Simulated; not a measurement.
**C2H8O2Si: density, localisation and related maps**

Input file:

```
crystal:
  periodic: [false, false, false]
  atoms:
    - { symbol: Si, position_ang: [0.0, 0.0, 0.0] }
    - { symbol: O, position_ang: [0.0, 0.0, 1.68] }
    - { symbol: H, position_ang: [-0.9095, -0.2814, 2.0171] }
    - { symbol: C, position_ang: [1.7634, 0.0, -0.6227] }
    - { symbol: H, position_ang: [2.1111, -1.0463, -0.7509] }
    - { symbol: H, position_ang: [1.8119, 0.5276, -1.5981] }
    - { symbol: H, position_ang: [2.4154, 0.5187, 0.1108] }
    - { symbol: C, position_ang: [-0.8808, 1.5259, -0.6227] }
    - { symbol: H, position_ang: [-1.9334, 1.2723, -0.8671] }
    - { symbol: H, position_ang: [-0.8624, 2.3106, 0.1622] }
    - { symbol: H, position_ang: [-0.3704, 1.9025, -1.5336] }
    - { symbol: O, position_ang: [-0.7913, -1.3709, -0.5594] }
    - { symbol: H, position_ang: [-1.2459, -1.8365, 0.2129] }
basis:
  gaussian: { orbitals: "6-31G*" }
hamiltonian:
  xc: b3lyp
  dispersion: d4
relax:
  f_tol: 0.02
  max_steps: 40
output:
  orbitals: {}
```

Command:

```sh
dft run input.yaml --threads 2 --pin off --max-ram 3072MiB --backend cpu --events-out ev --progress --plain --runs-dir out
```

The fields are those of the run's last geometry, not of the input's.

These are results of RKS B3LYP-D4/6-31G* in the program, not measurements.

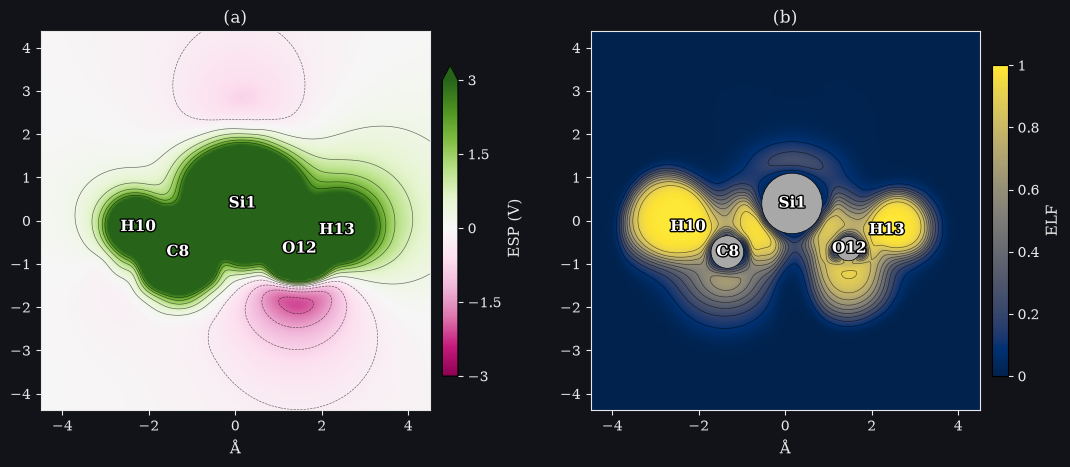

Figure 1. (a) electrostatic potential; (b) electron localisation function on the plane of atoms C8, Si1 and O12. Grey discs cover the atomic cores in the ELF map.

> Read the bonding off the picture.

Atoms in the plane: Si, C, H and O. Si–O (1.67 Å): the ELF peaks at about 0.85 between the atoms: a polar covalent bond. C–Si (1.87 Å): the ELF peaks at about 1 between the atoms (localised, covalent bonding). O–H (0.97 Å): the ELF climbs to about 1 towards the hydrogen, as it does in any bond to H (an ordinary covalent bond to hydrogen). C–H (1.10 Å): the ELF climbs to about 1 towards the hydrogen; a covalent bond by its length. The ELF also peaks beside O12, away from the bonds: lone-pair regions. In this plane, outside the dense part of the molecule, the potential is most negative (−2.1 V) near O12.

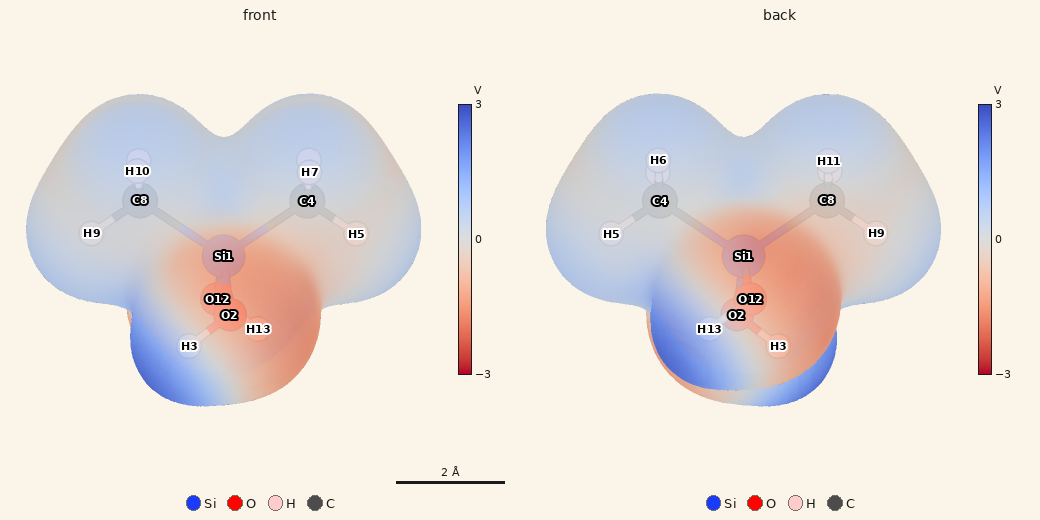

Figure 2. The electrostatic potential painted on the density surface at 0.002 e/bohr³, seen from the front and from behind; the colour scale runs from red (negative) to blue (positive).

> Describe the electrostatic potential map.

The most negative region (about −1.6 V) lies over O2 and O12, the most positive (about +2.4 V) over H3 and H13.

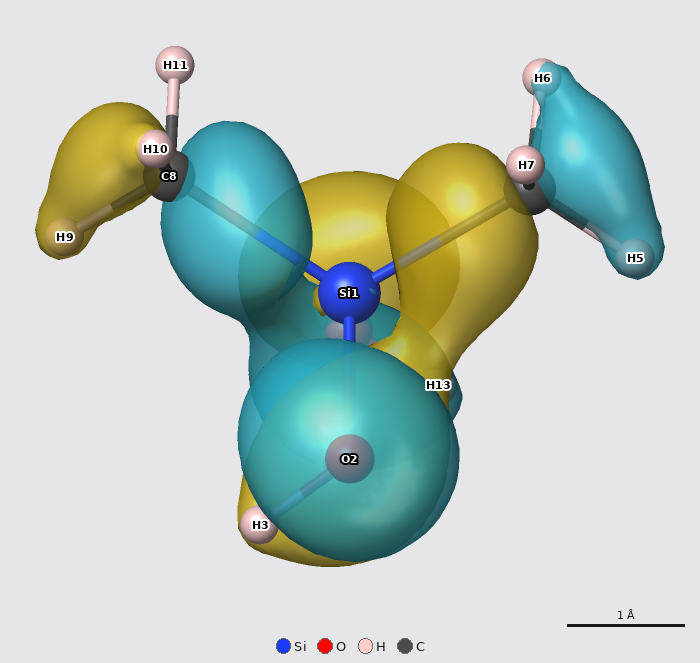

Figure 3. The HOMO−1 at ±0.1 Å⁻³ᐟ² (yellow and cyan are the two phases), seen at a tilt.

> Describe this orbital and give its energy.

It lies mainly on O2 (about 35 %), O12 (about 35 %) and Si1 (about 10 %); largely a combination of lone pairs on O2 and O12. Its energy is −8.28 eV.

The B3LYP-D4/6-31G* relaxation behind this (13 atoms in its input) took 26 s of wall time on 2 threads of Arm Neoverse V1, with a peak memory of 0.2 GiB. The host was shared, and the program was a development build.
